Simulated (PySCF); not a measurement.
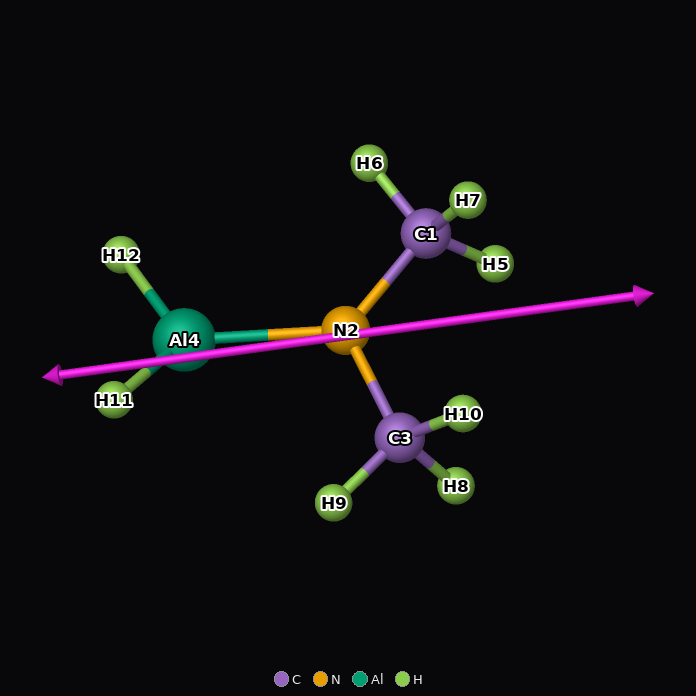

The double arrow shows the direction of the transition dipole to excited singlet state 1 (its length means nothing). Geometry: a frame of a GFN2-xTB molecular-dynamics simulation, not a minimum. Method: TDDFT PBE0/def2-SVPD, vertical, gas phase, core orbitals frozen in the response (PySCF 2.14.0).

### How is the transition polarised?

Nearly parallel to the N2–Al4 bond.

### Where does the transition lie, and how strong is it?

4.29 eV (289 nm), oscillator strength 0.090, mainly HOMO → LUMO (weight 0.98); transition dipole 2.35 D.

The TDDFT PBE0/def2-SVPD run behind this (12 atoms in its input) took 19 s (wall time) on one thread (processor not recorded).
